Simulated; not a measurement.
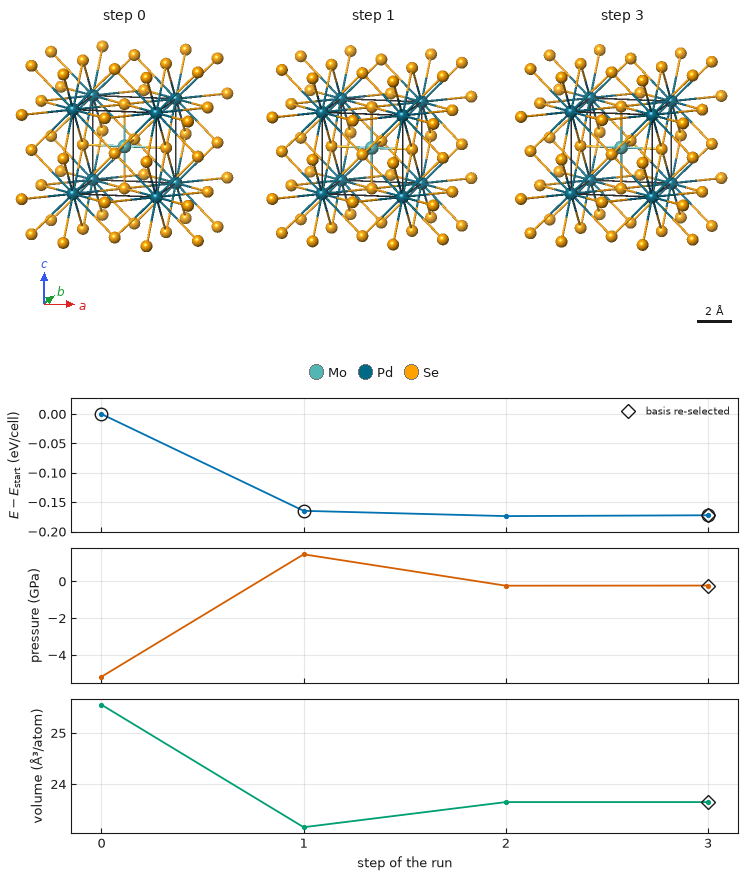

Frames of a relaxation of crystalline MoPdSe3 (a generated structure, set up in Pm-3m) (coarse preliminary run), marked on the history of the run. Style: ball-and-stick. Shown: the cell of the calculation, slightly off an axis.

Computed with DFT PBE, scalar-relativistic, plane waves, PAW. (plane-wave cutoff 420 eV; k-point mesh 4 × 4 × 4; occupations gaussian; smearing width 0.1 eV; collinear spin; cell and atoms relaxed; force threshold 0.04 eV/Å; at most 70 steps)

Q: Describe the path.

A: The energy falls by 0.172 eV per cell of the calculation in 2 accepted moves (3 points after the start). All forces vanish by symmetry, so only the cell relaxes. The pressure goes from −5.18 to −0.22 GPa. The SCF was repeated once at an unchanged geometry on a basis and grid sized afresh for the cell, which shifted the energy by 1.4 meV per cell of the calculation at most. No atom moves by more than 0.005 Å relative to the cell. Cell: a = b = c 5.037 → 4.908 Å (−2.5 %). Volume −7.5 %. Among the contacts that change: Pd–Se 3.561 → 3.471 Å, Mo–Se 2.518 → 2.454 Å. The space group stays Pm-3m (No. 221). The program noted that the starting moments weren't kept. The run took 39 s on 1 thread of Arm Neoverse V2, on a shared host, peak memory 0.47 GiB. From step 0 to 1: volume −9.4 %, energy −0.164 eV per cell of the calculation. From step 1 to 3: volume +2.1 %, energy −7.6 meV per cell of the calculation.

```tsv
step	E − E(0), meV/atom	pressure, GPa	volume, Å³/atom	note
0	0.00	-5.18	25.553	
1	-32.90	1.48	23.158	
2	-34.70	-0.23	23.649	
3	-34.41	-0.22	23.649	same geometry, new basis
```
